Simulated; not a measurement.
# WSe: energy against volume

Aim, for WSe: follow energy and moments against volume.

Computed with an electronic-structure code (DFT PBE, scalar-relativistic, plane waves, PAW, unless a step's input says otherwise).

## 1. Starting point

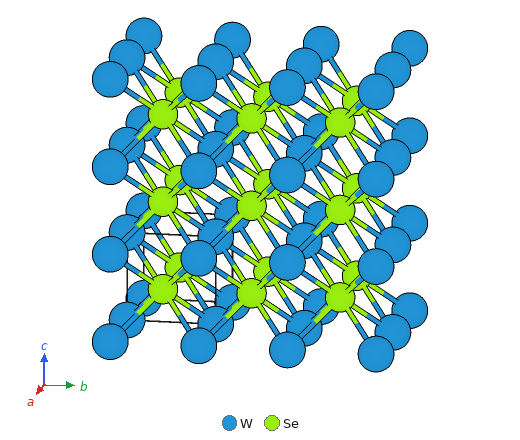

The starting structure, seen slightly off an axis (tungsten blue, selenium green). 2×3×3 cells are drawn. Atoms on the faces are drawn again on the opposite ones.

As a file:

```cif
data_structure
_symmetry_space_group_name_H-M 'P 1'
_symmetry_Int_Tables_number 1
_cell_length_a 3.1486
_cell_length_b 3.1486
_cell_length_c 3.1486
_cell_angle_alpha 90.000
_cell_angle_beta 90.000
_cell_angle_gamma 90.000
_cell_volume 31.21
loop_
_atom_site_label
_atom_site_type_symbol
_atom_site_fract_x
_atom_site_fract_y
_atom_site_fract_z
_atom_site_occupancy
W1 W 0.00000 0.00000 0.00000 1
Se1 Se 0.50000 0.50000 0.50000 1
```

It is the result of an earlier relaxation at this level (volume 15.61 Å³/atom; gap on the mesh: none (metal)).

This is a hypothetical structure, made by putting the elements on a prototype's sites.

## 2. V/V0 = 1.06, start: large parallel starting moments

Contents of input.yaml:

```yaml
crystal:
  lattice:
    - [3.2103210811, 0.0, 0.0]
    - [0.0, 3.2103210811, 0.0]
    - [0.0, 0.0, 3.2103210811]
  atoms:
    - { symbol: W, position: [0.0, 0.0, 0.0], spin: 2.5 }
    - { symbol: Se, position: [0.5, 0.5, 0.5] }
basis:
  ecutwfc: 420
kpoints:
  mp_grid: { grid: [14, 14, 14] }
hamiltonian:
  xc: pbe
scf:
  occupations: { method: gaussian, width: 0.1 }
  lower_state_search: "off"
output:
  forces: true
  stress: true
  eigenvalues: true
  populations: true
magnetization:
  spin_polarized: true
```

Run with:

```sh
> dft run input.yaml --threads 1 --pin off --max-ram 2560MiB --backend cpu --events-out ev --progress --plain --runs-dir out
```

The program printed, cut to the lines that bear on the results:

```text
Warning: RAYON_NUM_THREADS=1 ignored (pool sized by the plan → 1); use --threads N
[...]
Pseudopotentials: kind: paw
Pseudopotential: W, paw, valence charge 14, recommended cutoff 420 eV (normal), W.paw
Pseudopotential: Se, paw, valence charge 16, recommended cutoff 420 eV (normal), Se.paw
Functional definition: PBE
[...]
Crystal: 2 atoms, lattice volume = 33.086 Å³
Basis set: ecut = 420 eV, 619 PW (Γ), exchange–correlation on 48×48×48 points (8 copies of the dense FFT grid, shifted against one another)
Bands: 21, of which v1, the nominal top of the filled ones, is band 15 counted from 1 (14 counted from 0)
Symmetry: 48 space group operations
Space group: Pm-3m (ITA 221), of the structure as read, at distance tolerance 3.2e-5 Å
Magnetic group: BNS 221.92 (UNI 1594), of the structure as read, at distance tolerance 3.2e-5 Å
k-points: 120 of 2744
[...]
Starting moments: Σ|m| = 2.5 μB on 1 of 2 sites
[...]
SCF iter   1: F=—  HF=-15852.278129 eV  |F-HF|=—  |Δ(HF+E_count)|=         —  Δρ=7.18e-2 (↑7.18e-2 ↓6.57e-2)  dr2=1.72e-1  dr2_m=1.38e0  M=0.893 μB ∫|m|=0.975 μB  β_m=0.30  ethr=5.73e-4  ⟨swp⟩=1.0  Hψ=30137  notcnv=0
[...]
spin-set hold released at iteration 8 (site moments contracting): the magnetisation degrees of freedom join the quasi-Newton model from the next iteration; the mixer history was flushed
[...]
SCF iter  17: F=-15852.789721 eV  HF=-15852.789721 eV  |F-HF|=3.64e-12  |Δ(HF+E_count)|=  2.22e-10  Δρ=6.89e-8 (↑6.89e-8 ↓5.49e-8)  dr2=5.60e-13  dr2_m=1.08e-12  M=-0.000 μB ∫|m|=0.000 μB  ethr=1.00e-12  ⟨swp⟩=1.1  Hψ=12396  notcnv=0
WARN: the starting moments were not kept: the SCF closed with an absolute magnetisation of 9.7e-7 μB, where they sum to 2.5 μB in size (1 site). That is at most 0.1 of that sum. Measured as dr2_m measures the in/out step, that magnetisation stands 1.2e-13 eV from none, at or under the [...]
SCF converged after 17 iterations
Magnetization: -0.0000 μB (15.0000 up, 15.0000 down)
Absolute magnetization: 0.0000 μB (∫|ρ↑−ρ↓|, with the PAW one-centre terms)
Spin contamination: 0.0000 ħ² per cell (⟨S²⟩ above its minimum at these occupations)
Per-site moments (μB) at R_I (Å): [(-3.452533844801675e-7, 1.1468405893466458), (7.991321183311717e-8, 1.1468405893466458)]
Free energy (F): -15852.789721 eV
[...]
E sigma→0 (E₀):  -15852.785027 eV
Entropy (-TS):   -0.009386 eV (-4.693 meV/atom)
Fermi energy:    18.872517 eV
[...]
--- Forces (eV/Å), atoms counted from 1 ---
  atom   1  W     -0.00000000     0.00000000    -0.00000000
  atom   2  Se    -0.00000000    -0.00000000     0.00000000
[...]
--- Stress (GPa, compression-positive) ---
      -10.268824      -0.000000       0.000000
       -0.000000     -10.268824       0.000000
        0.000000       0.000000     -10.268824
  P = ⅓ Tr σ = -10.2688 GPa (-102.688 kbar)
--- Band table (eV; the first three rows and the last of 240) ---
  k-point 0 ↑: bands = ["-55.4716", "-30.4182", "-30.4182", "-30.4125", "-30.4125", "-30.4125", "-19.6341", "-19.6341", "-19.6341", "2.1672", "15.2892", "15.2892", "16.6571", "16.6571", "16.6571", "19.7769", "19.7769", "19.7769", "19.8472", "28.4132", "28.4132"]
[...]
--- Löwdin populations: 2 sites ---
  site symbol       q [e]    m [muB]
     0      W     13.8357    -0.0000
     1     Se     15.9479     0.0000
  spilling = 0.007216 (of n_electrons = 30.000000)
```

It took 21 s on 1 thread of Arm Neoverse V1, shared host; peak memory 0.4 GiB.

This run gives -7926.3925 eV/atom at zero smearing, pressure -10.27 GPa and no gap on the mesh. The moments have vanished. The log warns that the starting moments were lost.

## 3. V/V0 = 1.12, start: large parallel starting moments

Changes to input.yaml since step 2:

```diff
@@ -2,5 +2,5 @@
   lattice:
-    - [3.2103210811, 0.0, 0.0]
-    - [0.0, 3.2103210811, 0.0]
-    - [0.0, 0.0, 3.2103210811]
+    - [3.2697849443, 0.0, 0.0]
+    - [0.0, 3.2697849443, 0.0]
+    - [0.0, 0.0, 3.2697849443]
   atoms:
```

Run with:

```sh
> dft run input.yaml --threads 1 --pin off --max-ram 2560MiB --backend cpu --events-out ev --progress --plain --runs-dir out
```

The program printed, cut to the lines that bear on the results:

```text
Warning: RAYON_NUM_THREADS=1 ignored (pool sized by the plan → 1); use --threads N
[...]
[... 4 set-up lines as earlier in the session ...]
[...]
Crystal: 2 atoms, lattice volume = 34.959 Å³
Basis set: ecut = 420 eV, 691 PW (Γ), exchange–correlation on 48×48×48 points (8 copies of the dense FFT grid, shifted against one another)
Bands: 21, of which v1, the nominal top of the filled ones, is band 15 counted from 1 (14 counted from 0)
[... 1 set-up line as earlier in the session ...]
Space group: Pm-3m (ITA 221), of the structure as read, at distance tolerance 3.3e-5 Å
Magnetic group: BNS 221.92 (UNI 1594), of the structure as read, at distance tolerance 3.3e-5 Å
k-points: 120 of 2744
[...]
Starting moments: Σ|m| = 2.5 μB on 1 of 2 sites
[...]
WARN: the starting moments were not kept: the SCF closed with an absolute magnetisation of 1.5e-5 μB, where they sum to 2.5 μB in size (1 site). That is at most 0.1 of that sum. Measured as dr2_m measures the in/out step, that magnetisation stands 4.4e-11 eV from none, at or under the [...]
SCF converged after 17 iterations
Magnetization: 0.0000 μB (15.0000 up, 15.0000 down)
Absolute magnetization: 0.0000 μB (∫|ρ↑−ρ↓|, with the PAW one-centre terms)
Spin contamination: 0.0000 ħ² per cell (⟨S²⟩ above its minimum at these occupations)
Per-site moments (μB) at R_I (Å): [(1.0080603618024154e-5, 1.1680831910037204), (-1.2451156030572454e-6, 1.1680831910037204)]
Free energy (F): -15852.625073 eV
[...]
E sigma→0 (E₀):  -15852.620031 eV
Entropy (-TS):   -0.010083 eV (-5.042 meV/atom)
Fermi energy:    17.653546 eV
[...]
--- Forces (eV/Å), atoms counted from 1 ---
  atom   1  W     -0.00000000    -0.00000000     0.00000000
  atom   2  Se    -0.00000000    -0.00000000    -0.00000000
[...]
--- Stress (GPa, compression-positive) ---
      -17.475431       0.000000       0.000000
       -0.000000     -17.475431      -0.000000
        0.000000      -0.000000     -17.475431
  P = ⅓ Tr σ = -17.4754 GPa (-174.754 kbar)
--- Band table (eV; the first three rows and the last of 240) ---
[... band rows left out ...]
[...]
--- Löwdin populations: 2 sites ---
  site symbol       q [e]    m [muB]
     0      W     13.7959     0.0000
     1     Se     15.9940    -0.0000
  spilling = 0.007003 (of n_electrons = 30.000000)
```

Run time: 21 s. Hardware: 1 thread of Arm Neoverse V1, shared host; peak memory 0.41 GiB.

Result: -7926.3100 eV/atom at zero smearing, pressure -17.48 GPa and no gap on the mesh. The moments have vanished. The log warns that the starting moments were lost.

## 4. V/V0 = 1.2, start: large parallel starting moments

Changes to input.yaml since step 3:

```diff
@@ -2,5 +2,5 @@
   lattice:
-    - [3.2697849443, 0.0, 0.0]
-    - [0.0, 3.2697849443, 0.0]
-    - [0.0, 0.0, 3.2697849443]
+    - [3.3458535747, 0.0, 0.0]
+    - [0.0, 3.3458535747, 0.0]
+    - [0.0, 0.0, 3.3458535747]
   atoms:
```

Run with:

```sh
> dft run input.yaml --threads 1 --pin off --max-ram 2560MiB --backend cpu --events-out ev --progress --plain --runs-dir out
```

The program printed, cut to the lines that bear on the results:

```text
Warning: RAYON_NUM_THREADS=1 ignored (pool sized by the plan → 1); use --threads N
[...]
[... 4 set-up lines as earlier in the session ...]
[...]
Crystal: 2 atoms, lattice volume = 37.456 Å³
Basis set: ecut = 420 eV, 739 PW (Γ), exchange–correlation on 48×48×48 points (8 copies of the dense FFT grid, shifted against one another)
Bands: 21, of which v1, the nominal top of the filled ones, is band 15 counted from 1 (14 counted from 0)
[... 2 set-up lines as earlier in the session ...]
Magnetic group: BNS 221.92 (UNI 1594), of the structure as read, at distance tolerance 3.3e-5 Å
k-points: 120 of 2744
[...]
Starting moments: Σ|m| = 2.5 μB on 1 of 2 sites
[...]
WARN: the starting moments were not kept: the SCF closed with an absolute magnetisation of 5.2e-6 μB, where they sum to 2.5 μB in size (1 site). That is at most 0.1 of that sum. Measured as dr2_m measures the in/out step, that magnetisation stands 6.2e-12 eV from none, at or under the [...]
SCF converged after 18 iterations
Magnetization: -0.0000 μB (15.0000 up, 15.0000 down)
Absolute magnetization: 0.0000 μB (∫|ρ↑−ρ↓|, with the PAW one-centre terms)
Spin contamination: 0.0000 ħ² per cell (⟨S²⟩ above its minimum at these occupations)
Per-site moments (μB) at R_I (Å): [(-4.285315814169772e-6, 1.1952576046261847), (1.8913822257604616e-7, 1.1952576046261847)]
Free energy (F): -15852.299658 eV
[...]
E sigma→0 (E₀):  -15852.294504 eV
Entropy (-TS):   -0.010308 eV (-5.154 meV/atom)
Fermi energy:    16.206703 eV
[...]
--- Forces (eV/Å), atoms counted from 1 ---
  atom   1  W     -0.00000000    -0.00000000     0.00000000
  atom   2  Se    -0.00000000    -0.00000000    -0.00000000
[...]
--- Stress (GPa, compression-positive) ---
      -23.740645      -0.000000       0.000000
        0.000000     -23.740645       0.000000
        0.000000      -0.000000     -23.740645
  P = ⅓ Tr σ = -23.7406 GPa (-237.406 kbar)
--- Band table (eV; the first three rows and the last of 240) ---
[... band rows left out ...]
[...]
--- Löwdin populations: 2 sites ---
  site symbol       q [e]    m [muB]
     0      W     13.7505    -0.0000
     1     Se     16.0481     0.0000
  spilling = 0.006712 (of n_electrons = 30.000000)
```

Run time: 24 s. Hardware: 1 thread of Arm Neoverse V1, shared host; peak memory 0.41 GiB.

Result: -7926.1473 eV/atom at zero smearing, pressure -23.74 GPa and no gap on the mesh. The moments have vanished. The log warns that the starting moments were lost.

## 5. V/V0 = 1.3, start: large parallel starting moments

Changes to input.yaml since step 4:

```diff
@@ -2,5 +2,5 @@
   lattice:
-    - [3.3458535747, 0.0, 0.0]
-    - [0.0, 3.3458535747, 0.0]
-    - [0.0, 0.0, 3.3458535747]
+    - [3.4363255377, 0.0, 0.0]
+    - [0.0, 3.4363255377, 0.0]
+    - [0.0, 0.0, 3.4363255377]
   atoms:
```

Run with:

```sh
> dft run input.yaml --threads 1 --pin off --max-ram 2560MiB --backend cpu --events-out ev --progress --plain --runs-dir out
```

The program printed:

```text
Warning: RAYON_NUM_THREADS=1 ignored (pool sized by the plan → 1); use --threads N
Engine: dft, aarch64-unknown-linux-gnu
[... 4 set-up lines as earlier in the session ...]
  parameter kappa = 0.804
  parameter beta = 0.06672455060314922
  exchange = pbe_x(kappa = kappa, mu = beta*pi^2/3)
  correlation = pbe_c(beta = beta)
Crystal: 2 atoms, lattice volume = 40.577 Å³
Basis set: ecut = 420 eV, 751 PW (Γ), exchange–correlation on 48×48×48 points (8 copies of the dense FFT grid, shifted against one another)
Bands: 21, of which v1, the nominal top of the filled ones, is band 15 counted from 1 (14 counted from 0)
[... 1 set-up line as earlier in the session ...]
Space group: Pm-3m (ITA 221), of the structure as read, at distance tolerance 3.4e-5 Å
Magnetic group: BNS 221.92 (UNI 1594), of the structure as read, at distance tolerance 3.4e-5 Å
k-points: 120 of 2744
Non-local potential: W, projectors of the file, l = 0: 3, l = 1: 2, l = 2: 2, l = 3: 1
Non-local potential: Se, projectors of the file, l = 0: 2, l = 1: 2, l = 2: 3, l = 3: 1
PAW form: soft (Blöchl's): semilocal exchange-correlation on the pseudo side does not see the compensation charge
PAW one-centre angular grid: W, 590 points (default); XC on 64 Gauss nodes
PAW one-centre angular grid: Se, 590 points (default); XC on 64 Gauss nodes
Initial density: superposition of atomic densities (chi_scale 0.1, normalization cell)
Starting moments: Σ|m| = 2.5 μB on 1 of 2 sites
Initial wavefunctions: pseudopotential atomic-orbital guess
Functional: x = pbe(κ = 0.804, μ = 0.2195149727645171), c = pbe(β = 0.06672455060314922)
iter 1 solved again at ethr=7.17e-4 eV; its pass at ethr=3.10e-3 eV (dr2=2.15e-1 eV) is discarded
SCF iter   1: F=—  HF=-15851.508838 eV  |F-HF|=—  |Δ(HF+E_count)|=         —  Δρ=5.55e-2 (↑5.55e-2 ↓4.87e-2)  dr2=2.16e-1  dr2_m=9.65e-1  M=1.577 μB ∫|m|=1.636 μB  β_m=0.30  ethr=7.17e-4  ⟨swp⟩=1.0  Hψ=30037  notcnv=0
preconditioner: auto → Kerker (q_TF=auto, 2.594 Å⁻¹)  [metal: Δε(μ)=0.006 eV  Ē_g=8.746 eV  σ=0.100 eV  W_gap=0.03  n_scr=18 (ndim 8)  ℏωp=20.2 eV  f_vac=0.000  D(μ)=2.06/eV (n_scr^D=18)]
spin=Collinear: Kerker preconditioning applied to the charge; magnetization (m = ρ↑ − ρ↓) channel mixes plain (no charge-response kernel on spin).
SCF iter   2: F=—  HF=-15851.629281 eV  |F-HF|=—  |Δ(HF+E_count)|=   1.20e-1  Δρ=3.95e-2 (↑3.95e-2 ↓3.58e-2)  dr2=1.12e-1  dr2_m=5.02e-1  M=1.533 μB ∫|m|=1.605 μB  β_m=0.30  ethr=7.17e-4  ⟨swp⟩=1.7  Hψ=5908  notcnv=0
SCF iter   3: F=—  HF=-15851.691287 eV  |F-HF|=—  |Δ(HF+E_count)|=   6.20e-2  Δρ=2.74e-2 (↑2.45e-2 ↓2.74e-2)  dr2=1.26e-2  dr2_m=2.49e-1  M=1.514 μB ∫|m|=1.605 μB  β_m=0.30  ethr=3.73e-4  ⟨swp⟩=2.1  Hψ=8095  notcnv=0
SCF iter   4: F=—  HF=-15851.730577 eV  |F-HF|=—  |Δ(HF+E_count)|=   3.93e-2  Δρ=1.96e-2 (↑1.96e-2 ↓1.89e-2)  dr2=2.41e-3  dr2_m=1.37e-1  M=1.480 μB ∫|m|=1.573 μB  β_m=0.30  ethr=4.20e-5  ⟨swp⟩=2.0  Hψ=9595  notcnv=0  defer=77
SCF iter   5: F=—  HF=-15851.752286 eV  |F-HF|=—  |Δ(HF+E_count)|=   2.17e-2  Δρ=1.40e-2 (↑1.40e-2 ↓1.40e-2)  dr2=9.79e-5  dr2_m=7.31e-2  M=1.456 μB ∫|m|=1.556 μB  β_m=0.30  ethr=8.02e-6  ⟨swp⟩=2.1  Hψ=7067  notcnv=0  defer=78
SCF iter   6: F=—  HF=-15851.764463 eV  |F-HF|=—  |Δ(HF+E_count)|=   1.22e-2  Δρ=1.04e-2 (↑1.04e-2 ↓1.03e-2)  dr2=9.70e-6  dr2_m=4.00e-2  M=1.433 μB ∫|m|=1.537 μB  β_m=0.30  ethr=3.26e-7  ⟨swp⟩=2.1  Hψ=8609  notcnv=0  defer=78
SCF iter   7: F=—  HF=-15851.771255 eV  |F-HF|=—  |Δ(HF+E_count)|=   6.79e-3  Δρ=7.79e-3 (↑7.79e-3 ↓7.64e-3)  dr2=1.06e-5  dr2_m=2.21e-2  M=1.414 μB ∫|m|=1.521 μB  β_m=0.30  ethr=3.23e-8  ⟨swp⟩=3.2  Hψ=10549  notcnv=0  defer=77
Mixer restart at iter 7: flushing history
spin-set hold released at iteration 7 (site moments contracting): the magnetisation degrees of freedom join the quasi-Newton model from the next iteration; the mixer history was flushed
SCF iter   8: F=—  HF=-15851.775099 eV  |F-HF|=—  |Δ(HF+E_count)|=   3.84e-3  Δρ=5.85e-3 (↑5.85e-3 ↓5.70e-3)  dr2=1.44e-5  dr2_m=1.24e-2  M=1.398 μB ∫|m|=1.507 μB  β_m=0.65  ethr=3.23e-8  ⟨swp⟩=2.9  Hψ=9107  notcnv=0  defer=78
SCF iter   9: F=—  HF=-15851.780495 eV  |F-HF|=—  |Δ(HF+E_count)|=   5.40e-3  Δρ=6.90e-4 (↑6.90e-4 ↓6.41e-4)  dr2=1.50e-5  dr2_m=1.60e-4  M=1.334 μB ∫|m|=1.447 μB  β_m=0.82  ethr=3.23e-8  ⟨swp⟩=3.0  Hψ=12119  notcnv=0  defer=78
SCF iter  10: F=—  HF=-15851.780792 eV  |F-HF|=—  |Δ(HF+E_count)|=   2.97e-4  Δρ=5.69e-4 (↑5.69e-4 ↓5.04e-4)  dr2=6.69e-6  dr2_m=1.05e-4  M=1.310 μB ∫|m|=1.422 μB  β_m=0.91  ethr=3.23e-8  ⟨swp⟩=2.0  Hψ=8661  notcnv=0  defer=78
SCF iter  11: F=—  HF=-15851.781309 eV  |F-HF|=—  |Δ(HF+E_count)|=   5.17e-4  Δρ=3.24e-4 (↑3.00e-4 ↓3.24e-4)  dr2=5.03e-6  dr2_m=3.55e-5  M=1.247 μB ∫|m|=1.351 μB  β_m=0.96  ethr=2.23e-8  ⟨swp⟩=3.0  Hψ=9582  notcnv=0  defer=78
SCF iter  12: F=—  HF=-15851.781477 eV  |F-HF|=—  |Δ(HF+E_count)|=   1.68e-4  Δρ=2.34e-4 (↑2.34e-4 ↓1.85e-4)  dr2=4.19e-6  dr2_m=1.61e-5  M=1.216 μB ∫|m|=1.315 μB  β_m=0.98  ethr=1.68e-8  ⟨swp⟩=3.1  Hψ=9449  notcnv=0  defer=78
SCF iter  13: F=—  HF=-15851.781619 eV  |F-HF|=—  |Δ(HF+E_count)|=   1.42e-4  Δρ=5.61e-5 (↑2.90e-5 ↓5.61e-5)  dr2=4.07e-7  dr2_m=6.08e-7  M=1.154 μB ∫|m|=1.245 μB  β_m=0.99  ethr=1.40e-8  ⟨swp⟩=3.0  Hψ=10647  notcnv=0  defer=80
iter 14 did not close the SCF: its close was put off for a magnetic moment that had not settled (scf_convergence_deferred on its scf_iter line)
SCF iter  14: F=-15851.781624 eV  HF=-15851.781624 eV  |F-HF|=2.91e-8  |Δ(HF+E_count)|=   5.35e-6  Δρ=1.44e-5 (↑1.15e-5 ↓1.44e-5)  dr2=6.58e-8  dr2_m=4.92e-8  M=1.142 μB ∫|m|=1.232 μB  β_m=0.99  ethr=3.33e-10  ⟨swp⟩=6.1  Hψ=26718  notcnv=0
SCF iter  15: F=-15851.781625 eV  HF=-15851.781625 eV  |F-HF|=3.96e-9  |Δ(HF+E_count)|=   3.93e-7  Δρ=2.71e-6 (↑1.82e-6 ↓2.71e-6)  dr2=5.62e-9  dr2_m=5.32e-10  M=1.138 μB ∫|m|=1.228 μB  ethr=2.19e-10  ⟨swp⟩=3.1  Hψ=20860  notcnv=0
SCF 1 converged in 15 iterations: F = -15851.781625 eV  dr2 = 5.62e-9
SCF converged after 15 iterations
Magnetization: 1.1380 μB (15.5690 up, 14.4310 down)
Absolute magnetization: 1.2240 μB (∫|ρ↑−ρ↓|, with the PAW one-centre terms)
Spin contamination: 0.0155 ħ² per cell (⟨S²⟩ above its minimum at these occupations)
Per-site moments (μB) at R_I (Å): [(0.9257680109066675, 1.227577399670086), (-0.03156804063874851, 1.227577399670086)]
Free energy (F): -15851.781625 eV
Harris-Foulkes:  -15851.781625 eV  (|F-HF|=3.96e-9)
Internal energy: -15851.766318 eV  (E = F + TS)
E sigma→0 (E₀):  -15851.773971 eV
Entropy (-TS):   -0.015306 eV (-7.653 meV/atom)
Fermi energy:    14.707341 eV
--- Per-component energies (eV) ---
  E_band       = -490.196828
  E_kinetic    = 558.845786
  E_local      = -2858.272717  (includes V_loc(G=0)·N_el)
  E_nonlocal   = -590.824660
  E_hartree    = 1320.343325
  E_xc         = -366.137045
  E_vxc        = -330.530529  (∫ρ·V_xc dr)
  E_paw        = -10475.960549  (= ΣΔE_a)
  E_vpaw       = 89.902036  (= ΣTr[D̂ρ^β])
  E_aug_tail   = -0.000624  (compensation charges beyond the density's cutoff)
  E_ewald      = -3439.759836
  E_smearing   = -0.015306  (= −TS)
  E_closure    = -0.000000  (closes the sum)
  Σ components = -15851.781625   (vs F -15851.781625, Δ=0.00e0)
--- Forces (eV/Å), atoms counted from 1 ---
  atom   1  W     -0.00000000    -0.00000000     0.00000000
  atom   2  Se     0.00000000    -0.00000000     0.00000000
  max |Σ_I F_I| component: 1.35e-30 eV/Å
--- Stress (GPa, compression-positive) ---
      -24.894771       0.000000       0.000000
        0.000000     -24.894771       0.000000
        0.000000       0.000000     -24.894771
  P = ⅓ Tr σ = -24.8948 GPa (-248.948 kbar)
--- Band table (eV; the first three rows and the last of 240) ---
  k-point 0 ↑: bands = ["-60.1216", "-34.2504", "-34.2504", "-34.2487", "-34.2487", "-34.2487", "-24.3296", "-24.3296", "-24.3296", "-0.5348", "11.8500", "11.8500", "12.6196", "12.6196", "12.6196", "13.8939", "14.8841", "14.8841", "14.8841", "23.4159", "23.4159"]
  k-point 1 ↑: bands = ["-60.1215", "-34.2504", "-34.2503", "-34.2487", "-34.2487", "-34.2487", "-24.3340", "-24.3293", "-24.3293", "-0.4891", "11.3583", "11.8776", "12.5192", "12.5192", "12.5567", "14.5350", "14.8948", "15.0205", "15.0205", "23.1955", "23.5565"]
  k-point 2 ↑: bands = ["-60.1211", "-34.2504", "-34.2500", "-34.2488", "-34.2488", "-34.2486", "-24.3462", "-24.3282", "-24.3282", "-0.3562", "10.3227", "11.9572", "12.2791", "12.2791", "12.8267", "14.9254", "15.3706", "15.3706", "15.5461", "22.6444", "23.9243"]
  k-point 119 ↓: bands = ["-59.6824", "-34.2509", "-34.2509", "-34.2509", "-34.2500", "-34.2500", "-23.8127", "-23.8127", "-23.8127", "1.9266", "8.7445", "8.7445", "8.7445", "16.9320", "16.9320", "16.9320", "16.9350", "16.9350", "18.4980", "18.4980", "18.4980"]
--- Löwdin populations: 2 sites ---
  site symbol       q [e]    m [muB]
     0      W     13.6883     1.1648
     1     Se     16.1266    -0.0650
  spilling = 0.006170 (of n_electrons = 30.000000)
```

Run time: 23 s. Hardware: 1 thread of Arm Neoverse V1, shared host; peak memory 0.41 GiB.

This run gives -7925.8870 eV/atom at zero smearing, pressure -24.89 GPa and no gap on the mesh. Site moments in spheres: W +0.93 μB; cell moment 1.14 μB.

## 6. The sweep of the volume side by side

The cell is scaled evenly at fixed fractional positions; V0 is the volume of the base cell. Start: large parallel starting moments. The moments by site are integrated in spheres around the atoms, sized by the neighbour distance.

```csv
V/V0,energy above the lowest (meV/atom),pressure (GPa),cell moment (μB),site moments (μB)
1.06,0.00,-10.3,0.00,none over 0.05
1.12,82.5,-17.5,0.00,none over 0.05
1.20,245,-23.7,0.00,none over 0.05
1.30,506,-24.9,1.14,W +0.93
```

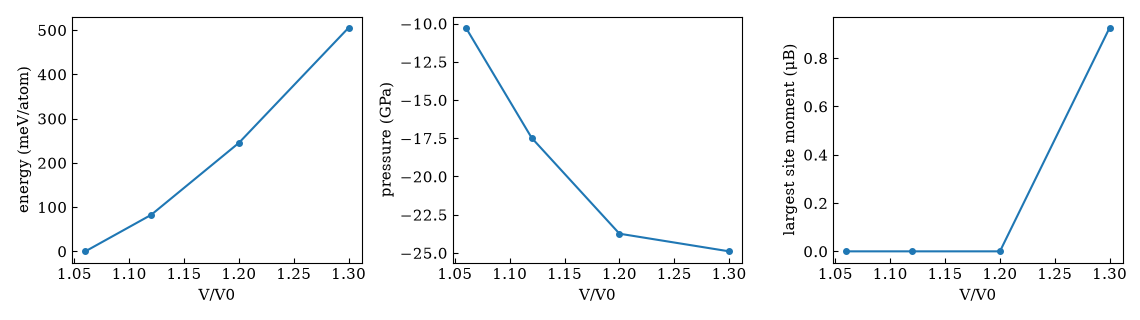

Energy above the lowest point and pressure, with the largest site moment against volume.

## 7. Outcome

```
                                             quantity        value
lowest point, start “large parallel starting moments”  V/V0 = 1.06
```

For the start “large parallel starting moments” the lowest point lies at V/V0 = 1.06, the smallest volume tried; all points are expanded cells, and the minimum lies below them. The moments vanish at V/V0 = 1.20 and below and stand from 1.30 up, reaching 0.93 μB: expansion narrows the bands and favours magnetism. Spin-orbit coupling is left out for W.
